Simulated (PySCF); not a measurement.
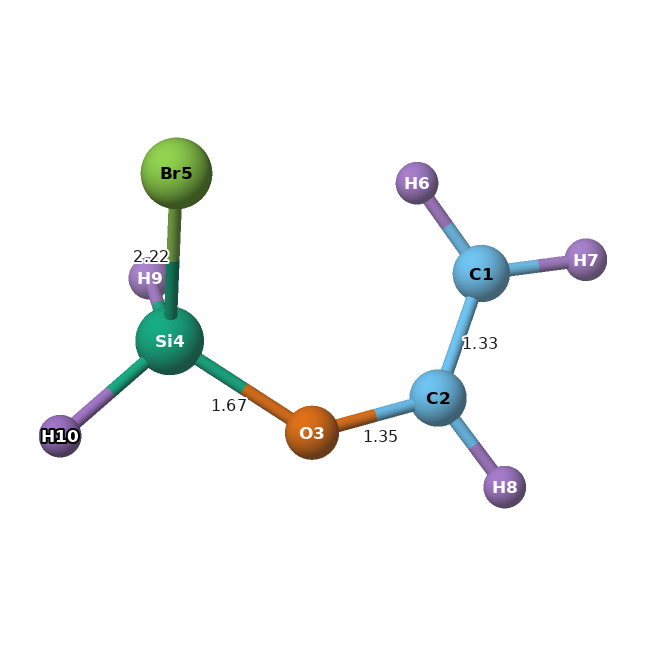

Bond lengths are marked in Å; every bond is drawn as one stick. The geometry was computed by an optimisation with PBE0-D3(BJ)/def2-SVP. No frequency run is at hand to confirm it as a minimum.

Q: Which of the marked bonds are single, double, triple or aromatic?

A: C1–C2 double; C2–O3 single; O3–Si4 single; Si4–Br5 single.

Q: Give the structure as SMILES.

A: C=CO[SiH2]Br

Timing: the PBE0-D3(BJ)/def2-SVP geometry optimisation behind this (10 atoms in its input) took 1.7 min on one thread (processor not recorded).
